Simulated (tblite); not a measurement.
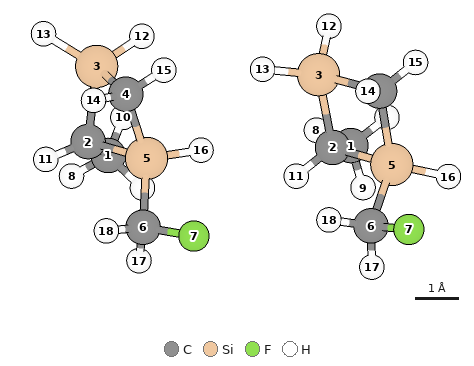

Two geometries of C$_{4}$H$_{11}$FSi$_{2}$, drawn at one scale. One is the start of a relaxation, the other its converged end. The picture is a ball-and-stick view, seen from a free direction.

The calculation used GFN2-xTB geometry optimisation, gas phase in tblite. 

Q: Which of the two is the end point?

A: The right one is the relaxed one. Over 148 geometry steps the energy falls by 84.8 kJ/mol. The atom that moves furthest after the best rigid fit is H12 (1.20 Å). Largest moves by element: H 1.20 Å, F 0.84 Å, C 0.47 Å, Si 0.44 Å. Some distances before and after: Si5–C6 1.837 → 1.918 Å, C2–Si3 1.857 → 1.930 Å, C4–Si5 1.854 → 1.916 Å, Si3–C4 1.877 → 1.921 Å. Bond angles that change, for instance: H14–C4–H15 115.3° → 106.3°, C1–C2–Si5 108.2° → 115.7°, C2–Si5–H16 109.7° → 117.1°. Among other motions, torsion angles change about C1–C2 by about 50°, C4–Si5 by about 30°, C2–Si5 by about 30°.

Run time: the GFN2-xTB geometry optimisation behind this (18 atoms in its input) took 1.2 s of wall time on one thread of Arm Neoverse V1, with a peak memory of 0.18 GiB. The host was shared with other jobs.
